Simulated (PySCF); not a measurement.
## C4H13AsSi: NMR shielding calculation

The run: NMR shielding calculation of C4H13AsSi, SMILES CC(C)C[SiH2][AsH2]. Method and program: GIAO PBE0/pcSseg-1 NMR shielding, non-relativistic, gas phase (PySCF 2.14.0).

The geometry comes from this level: GFN2-xTB. It belongs to a series of runs on one base structure; here: PBE0/pcSseg-1; conv 1e-06. Figures and captions count atoms from 1; the log counts them from 0 in places.

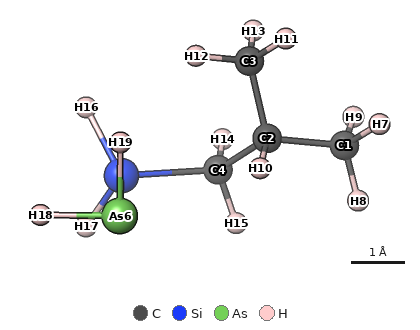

**Figure 1.** The structure as given in the input (ball-and-stick view, seen at a tilt; atoms are numbered from 1 in the order of the input). Bond lengths as drawn: As–H 1.50 Å, As–Si 2.33 Å, C–C 1.52 to 1.53 Å, C–H 1.09 to 1.10 Å, C–Si 1.91 Å and H–Si 1.47 Å.

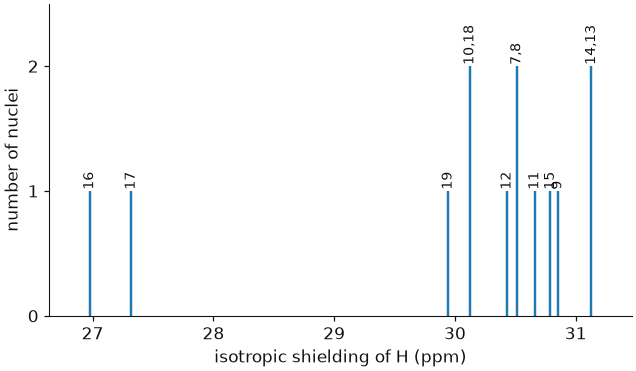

**Figure 2.** Isotropic shieldings of the hydrogen nuclei in this fixed geometry, labelled by atom number; shielding grows to the right, so chemical shift grows to the left. The least shielded is H16 (27.0 ppm), the most shielded H13 (31.1 ppm).

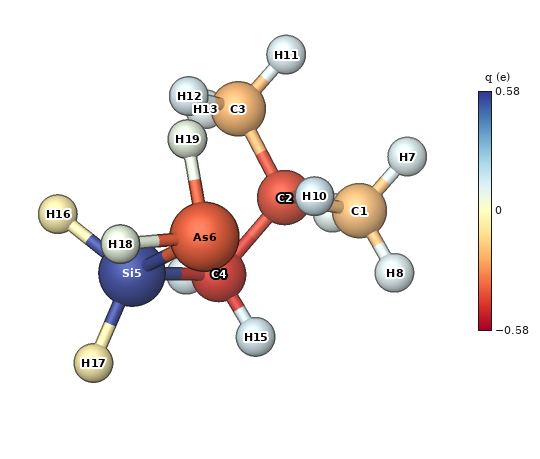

**Figure 3.** Mulliken charges, as the colour of each atom (ball-and-stick view, seen at a tilt; atoms are numbered from 1 in the order of the input; Mulliken charges depend strongly on the basis). By element: C −0.46 to −0.20, Si +0.55, As −0.37 and H −0.06 to +0.14 e.

The input and output of the run follow.

Input:
```
{"job": {"kind": "nmr", "xc": "PBE0", "basis": "pcSseg-1", "pop": true, "scf": {"conv": 1e-06}}, "charge": 0, "multiplicity": 1}
C     -2.221587     0.133839    -0.650898
C     -0.800672     0.260345    -0.104284
C     -0.828888     0.848580     1.302095
C     -0.092345    -1.092552    -0.120228
Si     1.767155    -0.998651     0.304560
As     2.661306     0.840847    -0.810169
H     -2.719543     1.101278    -0.658633
H     -2.210014    -0.252849    -1.667813
H     -2.803231    -0.547084    -0.031873
H     -0.242753     0.952530    -0.759150
H     -1.365470     1.795372     1.311152
H      0.181456     1.024999     1.668703
H     -1.327233     0.164093     1.985881
H     -0.604784    -1.773776     0.559962
H     -0.190850    -1.523784    -1.119721
H      1.943231    -1.002515     1.768119
H      2.389371    -2.248746    -0.170405
H      4.035813     0.566366    -0.282257
H      2.419234     1.760960     0.350182
```

The first line tells a small driver script what to run in PySCF; the rest is the geometry in Å.

Run as:
```bash
OMP_NUM_THREADS=1 python <driver script> task.json out
```

The program's output:
```
final grid: 139672 points
cycle   1  E = -2684.7074363090  dE = -5.712e-01  |g| = 7.724e-01  |ddm| = 3.757e+00
cycle   2  E = -2684.6945746574  dE =  1.286e-02  |g| = 6.479e-01  |ddm| = 8.471e-01
cycle   3  E = -2684.7616148608  dE = -6.704e-02  |g| = 1.256e-01  |ddm| = 6.060e-01
cycle   4  E = -2684.7655146840  dE = -3.900e-03  |g| = 3.388e-02  |ddm| = 1.568e-01
cycle   5  E = -2684.7657586953  dE = -2.440e-04  |g| = 5.878e-03  |ddm| = 3.317e-02
cycle   6  E = -2684.7657669066  dE = -8.211e-06  |g| = 1.173e-03  |ddm| = 7.035e-03
cycle   7  E = -2684.7657672624  dE = -3.558e-07  |g| = 2.809e-04  |ddm| = 1.830e-03
converged SCF energy = -2684.7657672624

GIAO shielding tensors (ppm)
atom      isotropic    diamagn.    paramagn.     s11        s22        s33       span
  0 C      157.241     246.634     -89.393    136.184    147.969    187.569     51.385
  1 C      156.371     246.607     -90.237    151.547    156.302    161.263      9.716
  2 C      161.805     249.575     -87.770    149.048    152.175    184.193     35.145
  3 C      163.778     252.955     -89.177    152.362    156.127    182.846     30.483
  4 Si     396.677     880.010    -483.333    348.910    393.087    448.035     99.125
  5 As    2033.018    2878.446    -845.427   1909.954   1985.683   2203.418    293.464
  6 H       30.487      29.895       0.592     25.970     27.805     37.685     11.715
  7 H       30.535      30.246       0.289     26.110     28.390     37.106     10.996
  8 H       30.852      30.433       0.419     27.540     28.638     36.376      8.836
  9 H       30.111      33.919      -3.809     24.448     30.088     35.795     11.347
 10 H       30.660      31.220      -0.560     26.696     27.717     37.567     10.870
 11 H       30.430      32.337      -1.907     24.821     31.530     34.939     10.118
 12 H       31.138      31.780      -0.642     28.178     28.426     36.809      8.631
 13 H       31.122      32.802      -1.680     26.996     29.855     36.516      9.520
 14 H       30.791      32.739      -1.949     25.689     29.940     36.743     11.054
 15 H       26.975      29.342      -2.367     22.984     25.261     32.679      9.695
 16 H       27.319      28.804      -1.486     22.940     25.470     33.546     10.606
 17 H       30.135      28.582       1.553     22.636     23.803     43.965     21.328
 18 H       29.943      30.278      -0.335     21.618     26.100     42.111     20.493
```

Key numbers:

```tsv
quantity	value
outcome	converged
total energy	−2684.765767 hartree
HOMO	−7.49 eV
LUMO	0.35 eV
dipole moment	0.73 D
isotropic shielding, C	156.4 to 163.8 ppm
isotropic shielding, Si	396.7 ppm
isotropic shielding, As	2033.0 ppm
isotropic shielding, H	27.0 to 31.1 ppm
hardware	1 CPU thread, shared host
wall time	29 s
peak memory	0.9 GiB
```

Notes:

Settings chosen away from the usual ones: PBE0/pcSseg-1; conv 1e-06. Spin–orbit coupling is left out, which matters for the heavy atoms.

Hardware used: one thread of Arm Neoverse V1. The machine was shared with other jobs.
